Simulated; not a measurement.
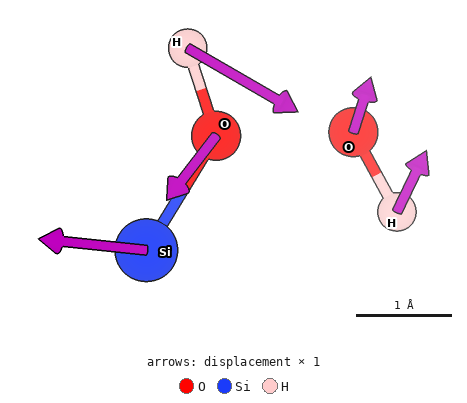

A relaxation of SiH$_{2}$O$_{2}$. The starting structure is drawn; purple arrows show the displacements, at their true length. The two geometries are superimposed by the best rigid fit.

The picture is a ball-and-stick view, seen at a tilt.

Theory: RKS PBE-D4/def2-SVP. Settings: force threshold 0.03 eV/Å; at most 250 steps.

Q: What did the optimiser do to the structure, and how much energy did it gain?

A: The atom that moves furthest after the best rigid fit is an H atom (1.44 Å). By element the largest moves are H 1.44 Å, Si 1.27 Å, O 0.97 Å. Some distances before and after: O–O 1.617 → 2.892 Å, H–O 2.090 → 0.982 Å, H–O 0.970 → 1.914 Å, O–Si 1.512 → 1.546 Å. New bonds form: H–O (2.09 → 0.98 Å). Bonds break: H–O (0.97 → 1.91 Å). Over 17 accepted moves (22 points after the start) the energy falls by 5.725 eV. The largest force component goes from 6.6 to 0.014 eV/Å. The line search rejected the trial steps at points 10, 16, 17, 19, 21 of the run, counted from 0. The forces were under the threshold at step 15 (counted from 0), but the run went on from there. The run took 15 s on 2 threads of Arm Neoverse V1 (shared host).
